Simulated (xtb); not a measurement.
**[C5H11]+ (SMILES CC[C+](C)C): GFN1-xTB**

What is the vertical singlet–triplet gap of [C5H11]+ at GFN1-xTB? 

The calculation is run with xtb 6.7.1.

3 further runs of the same task are left out: 3 set aside as unsound or not needed.

## 1. The system as given

The species is [C5H11]+ (16 atoms), meant as a singlet with charge +1. As SMILES, `CC[C+](C)C`. The coordinates come from a GFN2-xTB relaxation. This is one conformer, not always the lowest.

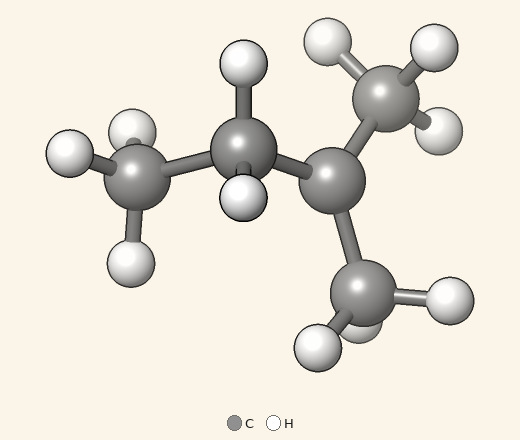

The structure, seen from a chosen angle (carbon grey, hydrogen white).

## 2. Energy and forces at GFN1-xTB

The input, in.coord:

```
$coord angs
    -0.0273500    -1.8516500    -0.2588700  C
     0.7390300    -0.7195700     0.4852100  C
     0.0858700     0.5256500     0.1155900  C
     0.3527200     1.1386700    -1.1682800  C
    -0.8795300     1.1232800     1.0162700  C
    -1.0722100    -1.8727200     0.0359000  H
     0.0380900    -1.7346800    -1.3360500  H
     0.4309700    -2.7966800     0.0174000  H
     0.6917300    -0.9179700     1.5553400  H
     1.7721600    -0.7530600     0.1362200  H
     1.0875500     0.6072700    -1.7666500  H
    -0.5761300     1.2683500    -1.7340300  H
     0.6912100     2.1688400    -1.0086900  H
    -1.5354800     0.3663000     1.4536300  H
    -0.3379800     1.5198500     1.8840500  H
    -1.4606600     1.9281200     0.5729600  H
$end
```

The run is started by

```
$ xtb --gfn 1 -c 1 --json --grad -- in.coord > xtb.out 2> xtb.err
```

Standard output:

```text
* xtb version 6.7.1
[...]
          :  # basis functions                  42          :
[...]
          :  # electrons                        30          :
[...]
          :  Hamiltonian                  GFN1-xTB          :
[...]
          :  net charge                          1          :
          :  unpaired electrons                  0          :
[...]
   *** convergence criteria satisfied after 9 iterations ***
[...]
         ::                     SUMMARY                     ::
         :::::::::::::::::::::::::::::::::::::::::::::::::::::
         :: total energy             -16.008637314741 Eh    ::
         :: gradient norm              0.012588717084 Eh/a0 ::
         :: HOMO-LUMO gap              3.172457758656 eV    ::
         ::.................................................::
         :: SCC energy               -16.259622501476 Eh    ::
         :: -> electrostatic           0.107977818660 Eh    ::
         :: repulsion energy           0.256434375248 Eh    ::
         :: dispersion energy         -0.005449188514 Eh    ::
         :: halogen bond corr.         0.000000000000 Eh    ::
         :: add. restraining           0.000000000000 Eh    ::
         :: total charge               1.000000000000 e     ::
         :::::::::::::::::::::::::::::::::::::::::::::::::::::
[...]
        15        2.0000           -0.6768231             -18.4173 (HOMO)
        16                         -0.5602374             -15.2448 (LUMO)
[...]
     #   Z sym  total        # sym  WBO       # sym  WBO       # sym  WBO
 ---------------------------------------------------------------------------
     1   6 C    3.966 --     6 H    0.987     7 H    0.986     8 H    0.968
                             2 C    0.882
     2   6 C    3.984 --     3 C    1.145     9 H    0.965    10 H    0.942
                             1 C    0.882
     3   6 C    3.753 --     4 C    1.153     5 C    1.149     2 C    1.145
     4   6 C    3.987 --     3 C    1.153    11 H    0.975    12 H    0.907
                            13 H    0.895
     5   6 C    3.986 --     3 C    1.149    16 H    0.973    14 H    0.922
                            15 H    0.886
     6   1 H    0.996 --     1 C    0.987
     7   1 H    0.996 --     1 C    0.986
     8   1 H    0.993 --     1 C    0.968
     9   1 H    0.995 --     2 C    0.965
[...]
          | TOTAL ENERGY              -16.008637314741 Eh   |
          | GRADIENT NORM               0.012588717084 Eh/α |
          | HOMO-LUMO GAP               3.172457758656 eV   |
           -------------------------------------------------
[...]
```

Standard error:

```text
normal termination of xtb
```

It took 0.029 s on 1 thread of Intel Xeon 6975P-C (Granite Rapids), shared host.

## 3. The triplet at the same level

The input, .CHRG:

```
1
```

The input, .UHF:

```
2
```

The input, mol.xyz:

```xyz
16

C     -0.02735000    -1.85165000    -0.25887000
C      0.73903000    -0.71957000     0.48521000
C      0.08587000     0.52565000     0.11559000
C      0.35272000     1.13867000    -1.16828000
C     -0.87953000     1.12328000     1.01627000
H     -1.07221000    -1.87272000     0.03590000
H      0.03809000    -1.73468000    -1.33605000
H      0.43097000    -2.79668000     0.01740000
H      0.69173000    -0.91797000     1.55534000
H      1.77216000    -0.75306000     0.13622000
H      1.08755000     0.60727000    -1.76665000
H     -0.57613000     1.26835000    -1.73403000
H      0.69121000     2.16884000    -1.00869000
H     -1.53548000     0.36630000     1.45363000
H     -0.33798000     1.51985000     1.88405000
H     -1.46066000     1.92812000     0.57296000
```

The run is started by

```
$ xtb mol.xyz --grad --gfn1 --json > run.log 2> xtb.err
```

Standard output (excerpt; [...] marks lines left out):

```text
* xtb version 6.7.1
[...]
[WARNING] Please study the warnings concerning your input carefully
-1- prog_main_parseArguments: The use of '--gfn1' is discouraged, please use '--gfn 1' next time
########################################################################
[...]
          :  # basis functions                  42          :
[...]
          :  # electrons                        30          :
[...]
          :  Hamiltonian                  GFN1-xTB          :
[...]
          :  net charge                          1          :
          :  unpaired electrons                  2          :
[...]
   *** convergence criteria satisfied after 11 iterations ***
[...]
         ::                     SUMMARY                     ::
         :::::::::::::::::::::::::::::::::::::::::::::::::::::
         :: total energy             -15.870299624303 Eh    ::
         :: gradient norm              0.082021873161 Eh/a0 ::
         :: HOMO-LUMO gap              5.510452447670 eV    ::
         ::.................................................::
         :: SCC energy               -16.121284811037 Eh    ::
         :: -> electrostatic           0.102086328611 Eh    ::
         :: repulsion energy           0.256434375248 Eh    ::
         :: dispersion energy         -0.005449188514 Eh    ::
         :: halogen bond corr.         0.000000000000 Eh    ::
         :: add. restraining           0.000000000000 Eh    ::
         :: total charge               1.000000000000 e     ::
         :::::::::::::::::::::::::::::::::::::::::::::::::::::
[...]
        16        1.0000           -0.5257600             -14.3067 (HOMO)
        17                         -0.3232546              -8.7962 (LUMO)
[...]
          | TOTAL ENERGY              -15.870299624303 Eh   |
          | GRADIENT NORM               0.082021873161 Eh/α |
          | HOMO-LUMO GAP               5.510452447670 eV   |
           -------------------------------------------------
[...]
```

Standard error:

```text
normal termination of xtb
```

Run time: 0.029 s. Hardware: 1 thread of Intel Xeon 6975P-C (Granite Rapids), shared host.

## 4. What came out

At GFN1-xTB:

```
                                        quantity          value
                           singlet: total energy   -16.00864 Eh
                            singlet: HOMO energy      -18.42 eV
                            singlet: LUMO energy      -15.24 eV
                          singlet: HOMO–LUMO gap        3.17 eV
                      singlet: dispersion energy  -14.31 kJ/mol
               singlet: largest force on an atom     0.380 eV/Å
                           triplet: total energy   -15.87030 Eh
            triplet: HOMO energy (partly filled)      -14.31 eV
                            triplet: LUMO energy       -8.80 eV
                      triplet: dispersion energy  -14.31 kJ/mol
               triplet: largest force on an atom     2.830 eV/Å
vertical energy of the triplet above the singlet       3.764 eV
```

The method runs without spin polarisation, so open shells lack the exchange term that lowers high spin: such gaps come out too high and can have the wrong sign. The largest force (singlet) is 0.38 eV/Å: the shape isn't a stationary point for this species at this level. At this shape the triplet lies 3.76 eV (87 kcal/mol) above the singlet. Mulliken charges (singlet) run from -0.10 on C5 to +0.21 on C3.
